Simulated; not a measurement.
The calculation's input:

```
crystal:
  periodic: [false, false, false]
  atoms:
    - {symbol: O, position_ang: [-0.584068, 1.982852, 0.426894]}
    - {symbol: Al, position_ang: [0.533238, 0.838638, -0.117373]}
    - {symbol: S, position_ang: [0.881894, -1.008201, 1.172492]}
    - {symbol: B, position_ang: [-0.121410, -1.624574, -0.119442]}
    - {symbol: F, position_ang: [-0.509728, -0.638921, -1.050964]}
    - {symbol: H, position_ang: [-1.200855, 1.848459, 1.143173]}
    - {symbol: H, position_ang: [1.619122, 1.261143, -1.164659]}
    - {symbol: H, position_ang: [-0.525993, -2.716494, -0.345822]}
basis:
  gaussian: {orbitals: def2-TZVPP}
hamiltonian: {xc: pbe0, dispersion: d4}
output: {orbitals: {seedname: orbitals}}
```

Launched as:

```sh
dft run in.yaml --threads 2 --pin off --events-out ev --progress --plain --max-ram 4352MiB
```

Geometry: PBE0-D4/def2-TZVP.

The calculation used RKS PBE0-D4/def2-TZVPP.

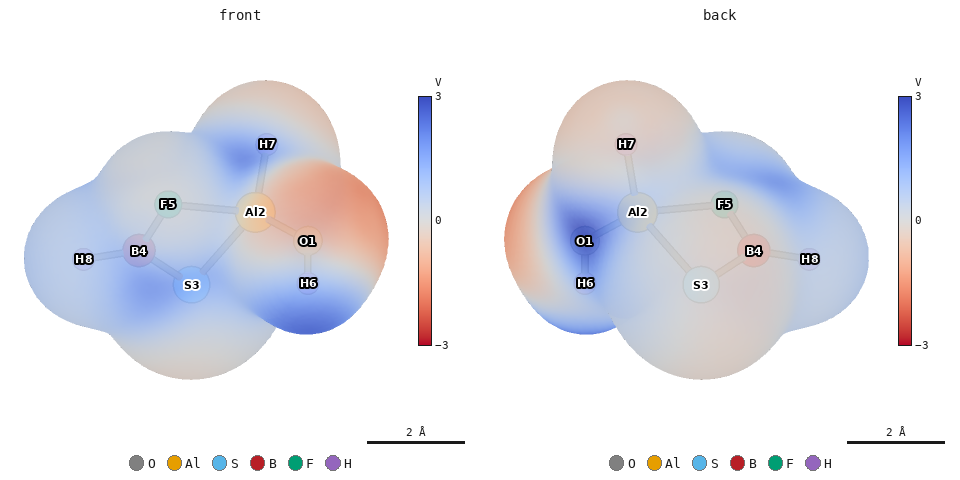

AlBFH3OS. The molecular electrostatic potential painted on the density surface at 0.002 e/bohr³, seen from the front and from behind; the colour scale runs from red (negative) to blue (positive).

Q: Which sites attract a positive test charge, and which a negative one?

A: A positive charge is drawn to the negative regions and a negative charge to the positive ones. The most negative region (about −1.5 V, or −35 kcal/mol for a unit charge) lies over O1, the most positive (about +2.6 V, or +60 kcal/mol for a unit charge) over Al2. O1 is a likely acceptor of a hydrogen bond.

Run time: the PBE0-D4/def2-TZVPP single point behind this (8 atoms in its input) took 4.5 s of wall time on 2 threads of Arm Neoverse V1. The host was shared, and the program was a development build.
